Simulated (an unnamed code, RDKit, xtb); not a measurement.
# Isomers of CH7FOSi2, a sample narrowed down

Which of a sample of isomers of CH7FOSi2 is the most stable in the gas at 298.15 K, and what are its properties? The sample is small against all isomers, and the most stable one of this formula need not be in it.

Plan: many cheap relaxations first (GFN2-xTB), then density-functional screening, relaxation at r2SCAN-D4/def2-SVP, vibrations (at GFN2-xTB) and a final energy. The numbers are computed, not measured.

### Step 1. Possible bonding patterns

Isomers were taken from a list of plausible structures; this is a sample, not all of them. That gives 7 candidates.

| label | SMILES | spin |
| --- | --- | --- |
| c032 | CO[SiH2][SiH2]F | singlet |
| c048 | C[Si@H](F)O[SiH3] | singlet |
| c113 | O[SiH2][SiH2]CF | singlet |
| c193 | FC[SiH2]O[SiH3] | singlet |
| c596 | O[SiH2][C@H](F)[SiH3] | singlet |
| c772 | O[SiH2]C[SiH2]F | singlet |
| c913 | C[SiH2]O[SiH2]F | singlet |

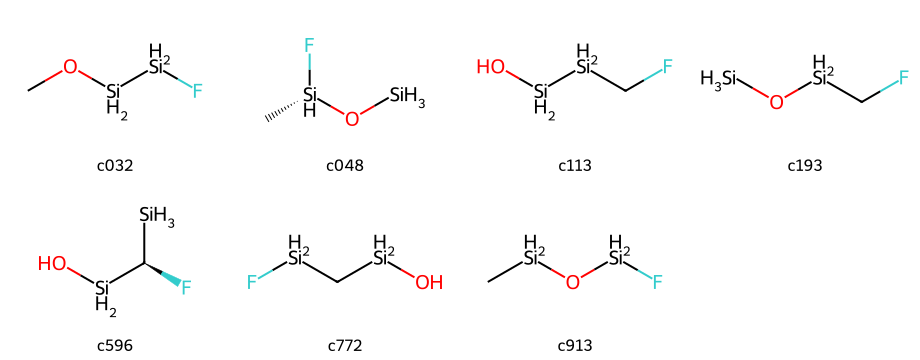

Structural formulas of the candidates.

Candidates are built by distance geometry, with a force field where one applies, in up to four conformers (letters a to d).

### Step 2. Cheap relaxation of all starts

All 25 starts are relaxed the same way. One of them, c193c (taken from a list of plausible isomers, embedded by distance geometry and MMFF94), in full:

File start.xyz:

```xyz
12
c193c
C      1.184208     1.901958     1.041504
F      2.377424     2.568804     0.991433
O      0.001269    -0.618847     1.977490
Si     1.387011     0.316476     1.904164
Si    -1.042888    -1.396171     0.981186
H      0.780732     1.773814     0.044736
H      0.450157     2.547125     1.588767
H      1.899755     0.467787     3.274917
H      2.398234    -0.528913     1.220426
H     -1.524530    -0.424195     0.014313
H     -0.350702    -2.459137     0.315805
H     -2.178496    -1.929088     1.771936
```

The run is started by

```bash
$ xtb start.xyz --gfn 2 --opt
```

Log, cut to the lines that bear on the results:

```text
* xtb version 6.7.1
[...]
          :  # basis functions                  39          :
[...]
          :  # electrons                        32          :
[...]
          :  Hamiltonian                  GFN2-xTB          :
[...]
          :  net charge                          0          :
          :  unpaired electrons                  0          :
[...]
   *** convergence criteria satisfied after 13 iterations ***
[...]
   *** GEOMETRY OPTIMIZATION CONVERGED AFTER 30 ITERATIONS ***
[...]
   *** convergence criteria satisfied after 3 iterations ***
[...]
         ::                     SUMMARY                     ::
         :::::::::::::::::::::::::::::::::::::::::::::::::::::
         :: total energy             -18.071834354069 Eh    ::
         :: gradient norm              0.000553240699 Eh/a0 ::
         :: HOMO-LUMO gap              5.304040452067 eV    ::
         ::.................................................::
         :: SCC energy               -18.198101992250 Eh    ::
         :: -> isotropic ES            0.061716584282 Eh    ::
         :: -> anisotropic ES          0.000725817921 Eh    ::
         :: -> anisotropic XC         -0.003599365854 Eh    ::
         :: -> dispersion             -0.006979306883 Eh    ::
         :: repulsion energy           0.126267638181 Eh    ::
         :: add. restraining           0.000000000000 Eh    ::
         :: total charge               0.000000000000 e     ::
         :::::::::::::::::::::::::::::::::::::::::::::::::::::
[...]
        16        2.0000           -0.4028223             -10.9614 (HOMO)
        17                         -0.2079024              -5.6573 (LUMO)
[...]
     #   Z          covCN         q      C6AA      α(0)
     1   6 C        3.503     0.000    22.158     6.978
     2   9 F        0.790    -0.281    12.105     4.110
     3   8 O        1.540    -0.450    21.936     6.318
     4  14 Si       3.537     0.531    98.613    19.147
     5  14 Si       3.576     0.515    98.128    19.049
     6   1 H        0.924     0.039     2.466     2.456
     7   1 H        0.924     0.039     2.459     2.452
     8   1 H        0.919    -0.066     4.507     3.320
     9   1 H        0.919    -0.068     4.554     3.338
    10   1 H        0.919    -0.082     4.964     3.485
    11   1 H        0.919    -0.090     5.222     3.574
    12   1 H        0.919    -0.087     5.119     3.538
[...]
     #   Z sym  total        # sym  WBO       # sym  WBO       # sym  WBO
 ---------------------------------------------------------------------------
     1   6 C    3.853 --     6 H    0.981     7 H    0.981     2 F    0.943
                             4 Si   0.843
     2   9 F    0.975 --     1 C    0.943
     3   8 O    2.347 --     4 Si   1.127     5 Si   1.054
     4  14 Si   3.809 --     3 O    1.127     8 H    0.887     9 H    0.886
                             1 C    0.843
     5  14 Si   3.793 --     3 O    1.054    10 H    0.895    11 H    0.895
                            12 H    0.895
     6   1 H    0.998 --     1 C    0.981
     7   1 H    0.998 --     1 C    0.981
     8   1 H    0.996 --     4 Si   0.887
     9   1 H    0.995 --     4 Si   0.886
    10   1 H    0.993 --     5 Si   0.895
[...]
molecular dipole:
                 x           y           z       tot (Debye)
 q only:       -0.675      -1.073      -0.077
   full:       -0.696      -0.751      -0.194       2.648
molecular quadrupole (traceless):
[...]
          | TOTAL ENERGY              -18.071834354069 Eh   |
          | GRADIENT NORM               0.000553240699 Eh/α |
          | HOMO-LUMO GAP               5.304040452067 eV   |
           -------------------------------------------------
[...]
```

### Step 3. What the search left

25 of the 25 relaxations converged; 2 ended on a minimum already found. 23 distinct structures remain, the lowest 22 here:

| label | start | SMILES after | spin | energy (kcal/mol) |
| --- | --- | --- | --- | --- |
| c913a | drawn | C[SiH2]O[SiH2]F | singlet | 0.0 |
| c913c | drawn | C[SiH2]O[SiH2]F | singlet | 0.1 |
| c913d | drawn | C[SiH2]O[SiH2]F | singlet | 0.1 |
| c048b | drawn | C[Si@H](F)O[SiH3] | singlet | 2.0 |
| c048a | drawn | C[Si@H](F)O[SiH3] | singlet | 2.1 |
| c772d | drawn | O[SiH2]C[SiH2]F | singlet | 40.6 |
| c772c | drawn | O[SiH2]C[SiH2]F | singlet | 42.4 |
| c772b | drawn | O[SiH2]C[SiH2]F | singlet | 42.7 |
| c772a | drawn | O[SiH2]C[SiH2]F | singlet | 43.4 |
| c032b | drawn | CO[SiH2][SiH2]F | singlet | 44.1 |
| c032c | drawn | CO[SiH2][SiH2]F | singlet | 46.2 |
| c193c | drawn | FC[SiH2]O[SiH3] | singlet | 46.5 |
| c193b | drawn | FC[SiH2]O[SiH3] | singlet | 47.1 |
| c193a | drawn | FC[SiH2]O[SiH3] | singlet | 47.1 |
| c032a | drawn | CO[SiH2][SiH2]F | singlet | 47.2 |
| c032d | drawn | CO[SiH2][SiH2]F | singlet | 47.4 |
| c596c | drawn | O[SiH2][C@H](F)[SiH3] | singlet | 88.8 |
| c596b | drawn | O[SiH2][C@H](F)[SiH3] | singlet | 89.0 |
| c596a | drawn | O[SiH2][C@H](F)[SiH3] | singlet | 89.4 |
| c113c | drawn | O[SiH2][SiH2]CF | singlet | 93.2 |
| c113a | drawn | O[SiH2][SiH2]CF | singlet | 93.7 |
| c113b | drawn | O[SiH2][SiH2]CF | singlet | 93.8 |

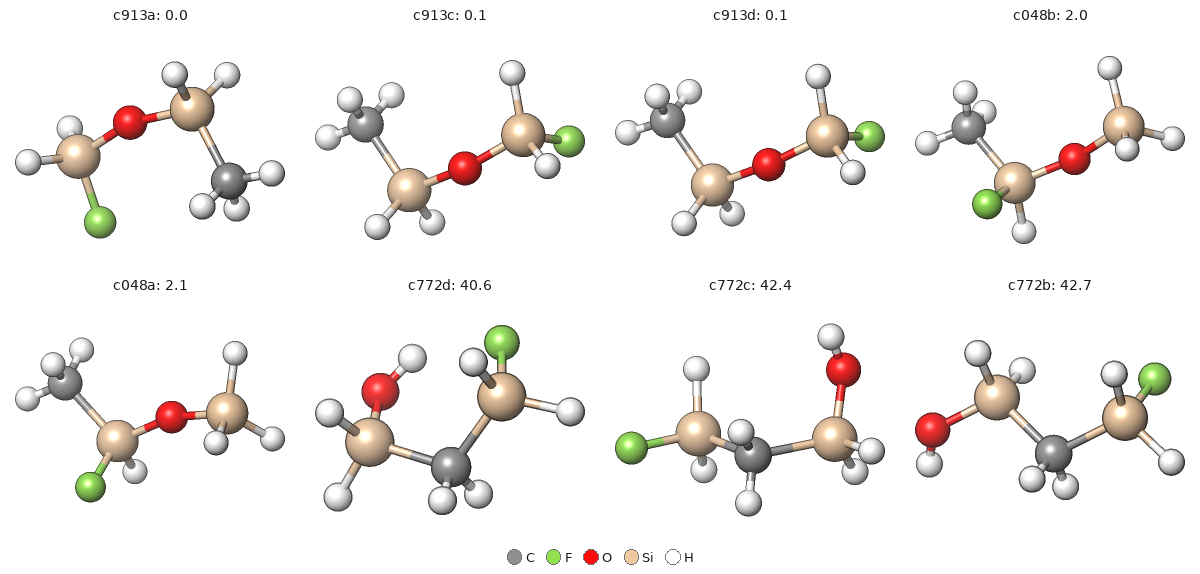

The 8 lowest minima that did not fall apart, with their GFN2-xTB energies in kcal/mol.

### Step 4. Second filter: single points

A choice of the minima (the low ones first, few conformers of a pattern, up to a cap) and the lowest that fell apart get a single point at r2SCAN-D4/def2-SVP on the tight-binding geometry, and one at HF/STO-3G for comparison. The lowest singlets are also tried as triplets at the same geometry (label ending in t). Within 30 kcal/mol but not screened, among others: c913d. The first, c913a:

File input.yaml:

```yaml
crystal:
  periodic: [false, false, false]
  atoms:
    - symbol: C
      position_ang: [1.383919, -1.683467, 1.102935]
    - symbol: F
      position_ang: [-0.892686, -1.375653, -1.983883]
    - symbol: O
      position_ang: [0.825083, 0.273643, -0.948380]
    - symbol: Si
      position_ang: [1.899274, -0.086319, 0.225671]
    - symbol: Si
      position_ang: [-0.372621, 0.144929, -2.004802]
    - symbol: H
      position_ang: [2.106247, -1.971549, 1.861351]
    - symbol: H
      position_ang: [1.296970, -2.506319, 0.397632]
    - symbol: H
      position_ang: [0.418457, -1.573423, 1.591397]
    - symbol: H
      position_ang: [3.181226, -0.226628, -0.466724]
    - symbol: H
      position_ang: [1.855878, 1.078286, 1.112316]
    - symbol: H
      position_ang: [-1.486321, 0.951929, -1.548784]
    - symbol: H
      position_ang: [0.164956, 0.367382, -3.332174]
basis:
  gaussian:
    orbitals: def2-SVP
scf:
  lower_state_search: "off"
hamiltonian:
  xc: {name: r2SCAN}
  dispersion: d4
```

The run is started by

```bash
$ dft run input.yaml --threads 2 --pin off --max-ram 4350MiB --events-out events.jsonl --progress --plain --runs-dir runs
```

Log, cut to the lines that bear on the results:

```text
Warning: RAYON_NUM_THREADS=2 ignored (pool sized by the plan → 2); use --threads N
Functional definition: r2SCAN
  name "r2SCAN"
[...]
1247 factors; their error is unknown
[...]
mean field -21660.32175641 eV, -796.0021426548 hartree, gradient 2.7e-6 eV, S^2 0.000000; 0 other end points of the search recorded, 0 dependent functions left out
reference -21660.32176785 eV, -796.0021430750 hartree; 29, 29 occupied and 84, 84 virtual orbitals, 1247 factors
Total energy: -21660.38542290 eV, -796.0044823549 hartree
Checks for a lower state left out: stability, starts, cluster_reference, orbital_swaps, neighbouring_geometries, increment
```

Run time: 1.9 s. Hardware: 2 threads of Intel Xeon at 2.70GHz, shared host; peak memory 0.15 GiB.

Relative energies in kcal/mol, each column from its lowest structure that stays in one piece:

| label | SMILES | spin | GFN2-xTB | HF/STO-3G | r2SCAN-D4/def2-SVP |
| --- | --- | --- | --- | --- | --- |
| c048a | C[Si@H](F)O[SiH3] | singlet | 2.1 | 0.0 | 0.0 |
| c048b | C[Si@H](F)O[SiH3] | singlet | 2.0 | 0.0 | 0.0 |
| c913a | C[SiH2]O[SiH2]F | singlet | 0.0 | 1.9 | 1.7 |
| c913c | C[SiH2]O[SiH2]F | singlet | 0.1 | 1.6 | 1.9 |
| c048at | C[Si@H](F)O[SiH3] | triplet | – | – | 164.2 |
| c913at | C[SiH2]O[SiH2]F | triplet | – | – | 172.1 |

### Step 5. Relaxing the best candidates

3 candidates are relaxed at r2SCAN-D4/def2-SVP (chosen among the lowest in one piece, one conformer a pattern, with other spins of them). The first, c048a:

File input.yaml:

```yaml
basis:
  gaussian: {orbitals: def2-SVP}
crystal:
  periodic: [false, false, false]
  atoms:
    - {symbol: C, position_ang: [-1.899501, 2.252609, 0.640853]}
    - {symbol: F, position_ang: [-1.934316, -0.282711, 1.927893]}
    - {symbol: O, position_ang: [0.215865, 0.324163, 0.634531]}
    - {symbol: Si, position_ang: [-1.387808, 0.437266, 0.592466]}
    - {symbol: Si, position_ang: [1.716170, -0.233415, 0.913182]}
    - {symbol: H, position_ang: [-2.981229, 2.347146, 0.648602]}
    - {symbol: H, position_ang: [-1.518990, 2.745411, 1.532469]}
    - {symbol: H, position_ang: [-1.526863, 2.797590, -0.220849]}
    - {symbol: H, position_ang: [-1.890675, -0.367493, -0.505542]}
    - {symbol: H, position_ang: [1.977727, -1.251133, -0.103335]}
    - {symbol: H, position_ang: [2.564511, 0.945102, 0.761410]}
    - {symbol: H, position_ang: [1.759785, -0.787006, 2.263625]}
hamiltonian: {xc: {name: r2SCAN}, dispersion: d4}
scf: {lower_state_search: off}
relax: {f_tol: 0.006}
```

The run is started by

```bash
$ dft run input.yaml --threads 2 --pin off --max-ram 4350MiB --events-out events.jsonl --progress --plain --runs-dir runs
```

Log, cut to the lines that bear on the results:

```text
Warning: RAYON_NUM_THREADS=2 ignored (pool sized by the plan → 2); use --threads N
[...]
[... 2 set-up lines as earlier in the session ...]
[...]
1247 factors; their error is unknown
[...]
mean field -21660.39483938 eV, -796.0048284044 hartree, gradient 4.2e-6 eV, S^2 0.000000; 0 other end points of the search recorded, 0 dependent functions left out
[...]
reference -21660.39485109 eV, -796.0048288347 hartree; 29, 29 occupied and 84, 84 virtual orbitals, 1247 factors
relax step   1: F+E_penalty+E_count = -21660.45766109 eV  Δ(F+E_penalty+E_count) = +0.000e0 eV  max|allowed force component| = 1.049e0 eV/Å  Δτ_max = 0.0000 Å  (15 SCF iters, accepted)
[...]
relax step   7: F+E_penalty+E_count = -21660.63066881 eV  Δ(F+E_penalty+E_count) = -1.400e-3 eV  max|allowed force component| = 9.359e-2 eV/Å  Δτ_max = 0.0524 Å  (19 SCF iters, accepted)
[...]
Atom 3 at    -1.318851     0.538047     0.601176 Å, force    -0.000657     0.003395    -0.002429 eV/Å
Atom 4 at     1.729417    -0.249164     0.926501 Å, force    -0.000396    -0.002575     0.001997 eV/Å
Atom 5 at    -3.122327     2.225638     0.575883 Å, force    -0.002756    -0.000016     0.000035 eV/Å
Atom 6 at    -1.758326     2.737348     1.606710 Å, force     0.000993     0.001835     0.002940 eV/Å
Atom 7 at    -1.629307     2.860037    -0.166674 Å, force     0.000286     0.001353    -0.000762 eV/Å
Atom 8 at    -1.652763    -0.213673    -0.637841 Å, force     0.000126     0.000491     0.000105 eV/Å
Atom 9 at     1.693491    -1.449928     0.038028 Å, force     0.000244     0.002679    -0.000173 eV/Å
Atom 10 at     2.859617     0.632020     0.521907 Å, force    -0.002628    -0.001343     0.001692 eV/Å
Atom 11 at     1.922522    -0.689611     2.337930 Å, force     0.000397     0.003529    -0.002760 eV/Å
Dipole moment:     0.037476     0.215457    -0.183841 e Å
Checks for a lower state left out: stability, starts, cluster_reference, orbital_swaps, neighbouring_geometries, increment
```

Run time: 81 s. Hardware: 2 threads of Intel Xeon at 2.70GHz, shared host; peak memory 0.16 GiB.

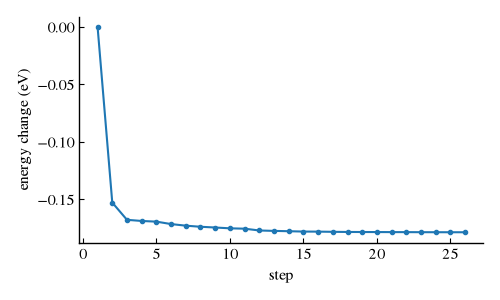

Energy along the run, all evaluated steps.

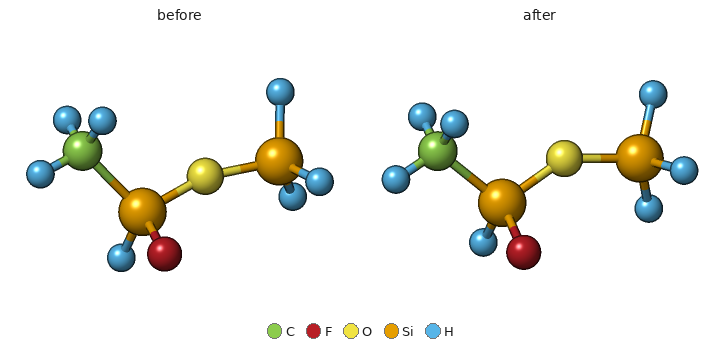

Before and after, at one scale.

After the run. Bond lengths: C1–Si4 1.848 Å, F2–Si4 1.627 Å, O3–Si4 1.648 Å, O3–Si5 1.663 Å, C1–H6 1.101 Å, C1–H7 1.102 Å, C1–H8 1.101 Å, Si4–H9 1.487 Å, Si5–H10 1.494 Å, Si5–H11 1.489 Å, Si5–H12 1.491 Å. Some angles: C1–Si4–F2 109.0°, C1–Si4–O3 109.3°, F2–Si4–O3 108.0°, Si4–O3–Si5 145.8°, C1–Si4–H9 114.0°, F2–Si4–H9 106.4°, O3–Si4–H9 109.8°, Si4–C1–H6 111.2°, Si4–C1–H7 110.3°, Si4–C1–H8 110.8°.

### Step 6. Ranking at r2SCAN-D4/def2-SVP

| label | spin | r2SCAN-D4/def2-SVP (kcal/mol) | r2SCAN-D4/def2-SVP, relaxed (kcal/mol) | time | note |
| --- | --- | --- | --- | --- | --- |
| c048a | singlet | 0.0 | 0.0 | 81 s |  |
| c913a | singlet | 1.7 | 1.6 | 94 s |  |
| c048at | triplet | 164.2 | 91.6 | 8.7 min | fell apart (C[Si@H](F)O[SiH2].[H]) |

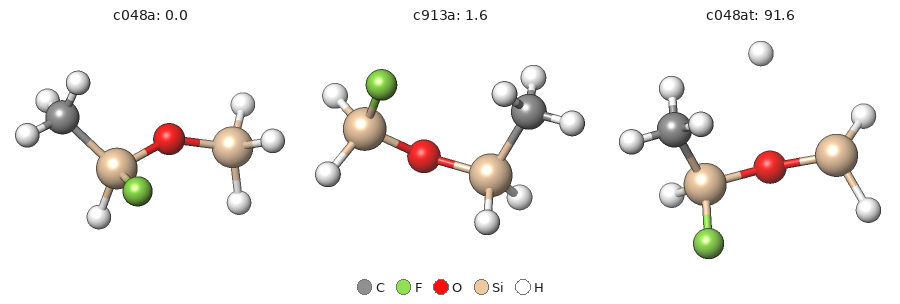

The relaxed structures, with energies at r2SCAN-D4/def2-SVP in kcal/mol.

### Step 7. Vibrations and thermal terms

The lowest few in one piece go on as finalists (c048at drops out). In this search the thermal terms come from GFN2-xTB at its own nearest minimum. The first, c048a:

File start.xyz:

```xyz
12
c048a
C     -2.024303     2.245566     0.657650
F     -1.921717    -0.326428     1.840581
O      0.317222     0.617677     0.783454
Si    -1.318851     0.538047     0.601176
Si     1.729417    -0.249164     0.926501
H     -3.122327     2.225638     0.575883
H     -1.758326     2.737348     1.606710
H     -1.629307     2.860037    -0.166674
H     -1.652763    -0.213673    -0.637841
H      1.693491    -1.449928     0.038028
H      2.859617     0.632020     0.521907
H      1.922522    -0.689611     2.337930
```

The run is started by

```bash
$ xtb start.xyz --gfn 2 --ohess tight
```

Log, cut to the lines that bear on the results:

```text
* xtb version 6.7.1
[...]
          :  # basis functions                  39          :
[...]
          :  # electrons                        32          :
[...]
          :  Hamiltonian                  GFN2-xTB          :
[...]
          :  net charge                          0          :
          :  unpaired electrons                  0          :
[...]
   *** convergence criteria satisfied after 13 iterations ***
[...]
   *** GEOMETRY OPTIMIZATION CONVERGED AFTER 19 ITERATIONS ***
[...]
   *** convergence criteria satisfied after 3 iterations ***
[...]
         ::                     SUMMARY                     ::
         :::::::::::::::::::::::::::::::::::::::::::::::::::::
         :: total energy             -18.142638391959 Eh    ::
         :: gradient norm              0.000377170044 Eh/a0 ::
         :: HOMO-LUMO gap              5.868338662897 eV    ::
         ::.................................................::
         :: SCC energy               -18.286769463976 Eh    ::
         :: -> isotropic ES            0.062958452402 Eh    ::
         :: -> anisotropic ES          0.001412298615 Eh    ::
         :: -> anisotropic XC          0.001253696080 Eh    ::
         :: -> dispersion             -0.007121767579 Eh    ::
         :: repulsion energy           0.144131072018 Eh    ::
         :: add. restraining           0.000000000000 Eh    ::
         :: total charge              -0.000000000000 e     ::
         :::::::::::::::::::::::::::::::::::::::::::::::::::::
[...]
        16        2.0000           -0.4089267             -11.1275 (HOMO)
        17                         -0.1932693              -5.2591 (LUMO)
[...]
molecular dipole:
                 x           y           z       tot (Debye)
 q only:        0.421       0.186      -0.385
   full:        0.250       0.428      -0.402       1.623
molecular quadrupole (traceless):
[...]
          | TOTAL ENERGY              -18.142638391962 Eh   |
          | TOTAL ENTHALPY            -18.056722408707 Eh   |
          | TOTAL FREE ENERGY         -18.101382814923 Eh   |
          | GRADIENT NORM               0.000376975806 Eh/α |
[...]
```

### Step 8. Thermal terms of the finalists

As xtb prints them, at 298.15 K, with its own treatment of low modes:

| label | SMILES | spin | lowest mode (cm⁻¹) | zero-point (kcal/mol) | G − E (kcal/mol) |
| --- | --- | --- | --- | --- | --- |
| c048a | C[Si@H](F)O[SiH3] | singlet | 15i | 47.6 | 25.9 |
| c913a | C[SiH2]O[SiH2]F | singlet | 11 | 47.9 | 26.4 |

c048a keeps an imaginary mode, a small one that points to a nearly free motion; the harmonic terms are rough for it.

### Step 9. The final energy

Single points at CCSD(T)/def2-SVP + MP2/def2-TZVPP - MP2/def2-SVP on the refined geometries decide the order.

c048a, CCSD(T)/def2-SVP:

File input.yaml:

```yaml
basis:
  gaussian: {orbitals: def2-SVP}
crystal:
  periodic: [false, false, false]
  atoms:
    - {symbol: C, position_ang: [-2.024303, 2.245566, 0.657650]}
    - {symbol: F, position_ang: [-1.921717, -0.326428, 1.840581]}
    - {symbol: O, position_ang: [0.317222, 0.617677, 0.783454]}
    - {symbol: Si, position_ang: [-1.318851, 0.538047, 0.601176]}
    - {symbol: Si, position_ang: [1.729417, -0.249164, 0.926501]}
    - {symbol: H, position_ang: [-3.122327, 2.225638, 0.575883]}
    - {symbol: H, position_ang: [-1.758326, 2.737348, 1.606710]}
    - {symbol: H, position_ang: [-1.629307, 2.860037, -0.166674]}
    - {symbol: H, position_ang: [-1.652763, -0.213673, -0.637841]}
    - {symbol: H, position_ang: [1.693491, -1.449928, 0.038028]}
    - {symbol: H, position_ang: [2.859617, 0.632020, 0.521907]}
    - {symbol: H, position_ang: [1.922522, -0.689611, 2.337930]}
correlation: {method: ccsd_t, frozen_orbitals: {C: 1, O: 1, H: 0, F: 1, Si: 5}}
```

The run is started by

```bash
$ dft run input.yaml --threads 2 --pin off --max-ram 4350MiB --events-out events.jsonl --progress --plain --runs-dir runs
```

Log, cut to the lines that bear on the results:

```text
Warning: RAYON_NUM_THREADS=2 ignored (pool sized by the plan → 2); use --threads N
Functional definition: HF
  name "HF"
[...]
1092 factors; integrals over basis functions are off by at most 1.2e-3 eV
[...]
mean field -21603.83316232 eV, -793.9262251112 hartree, gradient 1.1e-6 eV, S^2 0.000000; 0 other end points of the search recorded, 0 dependent functions left out
13 core orbitals not correlated: weight in the atoms' cores, before any rotation towards them, 1.000 or more for the frozen orbitals, at most 0.000 for the correlated occupied ones
reference -21603.83316232 eV, -793.9262251112 hartree; 16, 16 occupied and 84, 84 virtual orbitals, 1092 factors
second order -19.24123485 eV of doubles, -0.00000000 eV of singles
cycle   1  -20.03106555 eV  change   -7.9e-1 eV  update   1.0e-1
[...]
cycle   8  -20.67502814 eV  change    3.5e-5 eV  update   2.7e-5
perturbative correction -0.43082006 eV, -0.0158323453 hartree
Total energy: -21624.93901052 eV, -794.7018507265 hartree
```

It took 11 s on 2 threads of Intel Xeon at 2.70GHz, shared host; peak memory 0.55 GiB.

(Continued in part 2 of 2.)
